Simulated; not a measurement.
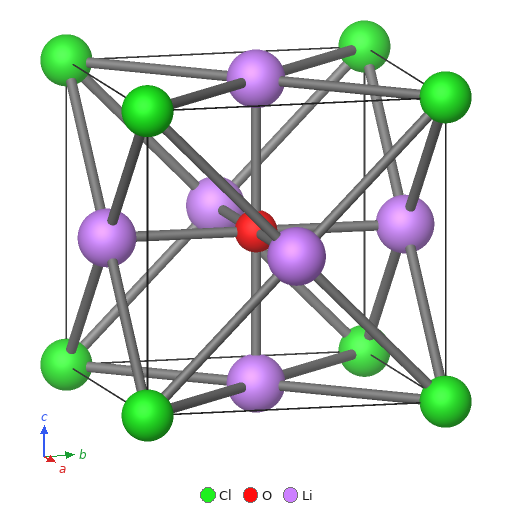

System: Li₃ClO, space group Pm-3m (No. 221) (cell built by us, not taken from a database). The picture shows the cell.

Input of the run:
```
crystal:
  lattice:
    - [3.8401629991, 0.0, 0.0]
    - [0.0, 3.8401629991, 0.0]
    - [0.0, 0.0, 3.8401629991]
  atoms:
    - { symbol: Cl, position: [0.0, 0.0, 0.0] }
    - { symbol: O, position: [0.5, 0.5, 0.5] }
    - { symbol: Li, position: [0.5, 0.5, 0.0] }
    - { symbol: Li, position: [0.5, 0.0, 0.5] }
    - { symbol: Li, position: [0.0, 0.5, 0.5] }
kpoints:
  mp_grid: { grid: [6, 6, 6] }
hamiltonian:
  xc: pbesol
scf:
  occupations: { method: fixed }
phonons:
  method: dfpt
  dielectric: true
  qpoints: [[0, 0, 0]]
  rigid_motions: translations
```

Launched with:
```bash
dft run input.yaml --threads 4 --pin off --max-ram 7372MiB --backend cpu --events-out ev --progress --plain --runs-dir out
```

Method: Born effective charges by linear response at the zone centre, in units of the proton charge, Cartesian axes of the given cell; DFT, PBEsol, plane waves, PAW. Level: PBEsol, no spin polarisation.

- periodic directions: 3
- potentials: PAW
- wave cutoff: 420 eV
- k mesh: 6×6×6

Predict the mean Born effective charge of each atom. The cases: Cl; O; Li 1; Li 2; Li 3.

The largest in size is that of O, −2.02 e, and the charges add up to 0.00 e. Li 1, Li 2 and Li 3 are equally anisotropic; for Li 1: its diagonal components run from 0.99 to 1.15 e.

```csv
atom,mean Born effective charge (e),Born charge xx (e),Born charge zz (e)
Cl,-1.27,-1.266,-1.266
O,-2.02,-2.021,-2.021
Li 1,1.10,1.146,0.994
Li 2,1.10,1.146,1.146
Li 3,1.10,0.994,1.146
```

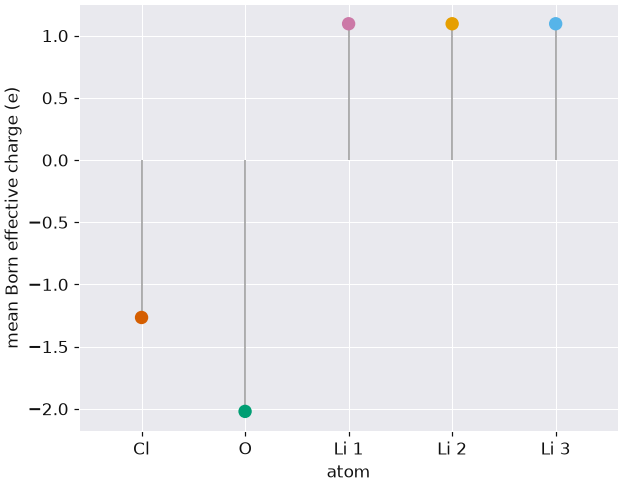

The PBEsol phonon run behind this needed 17 s (wall time) on 4 threads of Intel Xeon Platinum 8259CL (Skylake/Cascade Lake), with a peak memory of 0.7 GiB. The host was shared, and the program was a development build.
